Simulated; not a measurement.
# BCl3H2: the cost of one run

Program: an electronic-structure code. Level of theory: RKS B3LYP-D4/6-31G*. These are calculated values, not measurements.

## Step 1: The system as given

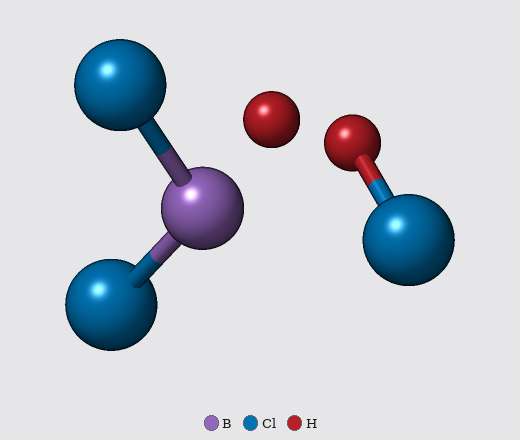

The starting structure, seen from a free direction (boron purple, chlorine blue, hydrogen red).

As a file:

```xyz
6

B     0.0000    0.0000    0.0000
Cl    0.0000    0.0000    2.2100
Cl    1.6108    0.0000   -0.9300
Cl   -1.6108    0.0000   -0.9300
H     0.0623   -1.4126    0.4698
H     0.0555   -1.2580    1.3665
```

## Step 2: A restrained relaxation towards end A

Springs on the bonds that form and break draw the guess towards this end; the thresholds are loose.

Input file input.yaml:

```yaml
crystal:
  periodic: [false, false, false]
  atoms:
    - { symbol: B, position_ang: [0.0, 0.0, 0.0] }
    - { symbol: Cl, position_ang: [0.0, 0.0, 2.21] }
    - { symbol: Cl, position_ang: [1.6108, 0.0, -0.93] }
    - { symbol: Cl, position_ang: [-1.6108, 0.0, -0.93] }
    - { symbol: H, position_ang: [0.0623, -1.4126, 0.4698] }
    - { symbol: H, position_ang: [0.0555, -1.258, 1.3665] }
basis:
  gaussian: { orbitals: "6-31G*" }
hamiltonian:
  xc: b3lyp
  dispersion: d4
relax:
  f_tol: 0.15
  max_steps: 25
  restrain:
    - { distance: [0, 4], at: 2.39, k: 30.0 }
    - { distance: [5, 1], at: 2.57, k: 30.0 }
    - { distance: [0, 1], at: 1.86, k: 30.0 }
    - { distance: [5, 4], at: 0.66, k: 30.0 }
```

Run with:

```sh
> dft run input.yaml --threads 1 --pin off --max-ram 2048MiB --backend cpu --events-out ev --progress --plain --runs-dir out
```

Q: Estimate wall time and peak memory on 1 thread of AMD EPYC 7R43 (Zen 3), shared host.

About 30 s, with a peak of 0.18 GiB.
